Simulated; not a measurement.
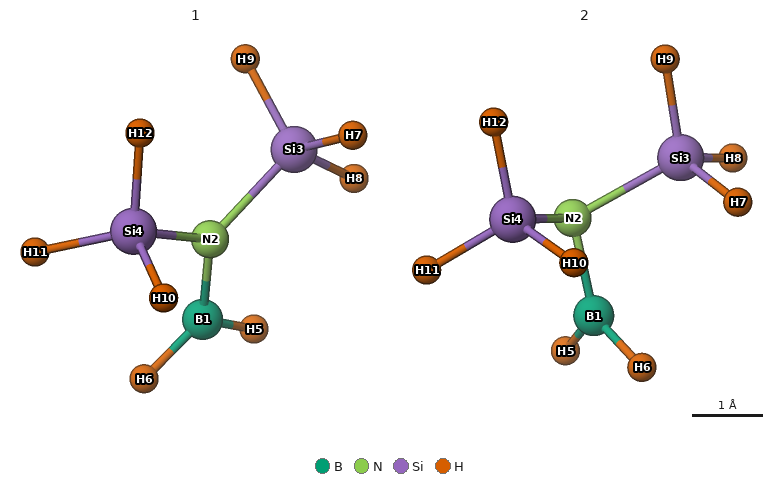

Two geometries of BSi2NH8 (coarse preliminary run), drawn at one scale. One is the start of a relaxation, the other its converged end. Style: ball-and-stick. Shown from a free direction.

The calculation used RKS PBE-D4/def2-SVP. (force threshold 0.03 eV/Å; at most 200 steps)

> Which geometry has the lower energy?

Structure 1 is the relaxed one. The start comes from a force field. H6 moves most after the best rigid fit: 1.64 Å. Largest moves by element: H 1.64 Å, N 0.65 Å, Si 0.29 Å, B 0.09 Å. Near-neighbour distances that change, for instance: Si3–H8 1.408 → 1.498 Å, N2–Si4 1.867 → 1.791 Å, Si4–H10 1.436 → 1.503 Å, B1–N2 1.466 → 1.420 Å. Among the angles between lasting bonds that change: B1–N2–Si3 107.8° → 122.1°, Si3–N2–Si4 108.1° → 120.1°, B1–N2–Si4 106.2° → 117.8°. After 19 accepted moves (20 points after the start) the energy has fallen by 31.3 kcal/mol. The largest force component goes from 2.2 to 0.016 eV/Å. The line search rejected the trial step at point 12 of the run, counted from 0. The forces were under the threshold at step 11 (counted from 0), but the run went on from there.

Cost: the run behind this (12 atoms in its input) needed 38 s (wall time) on 4 threads of Arm Neoverse N1. The command was `dft run in.yaml --threads 4 --pin off --events-out ev --progress --plain --max-ram 10444MiB`. The host was shared, and the program was a development build.
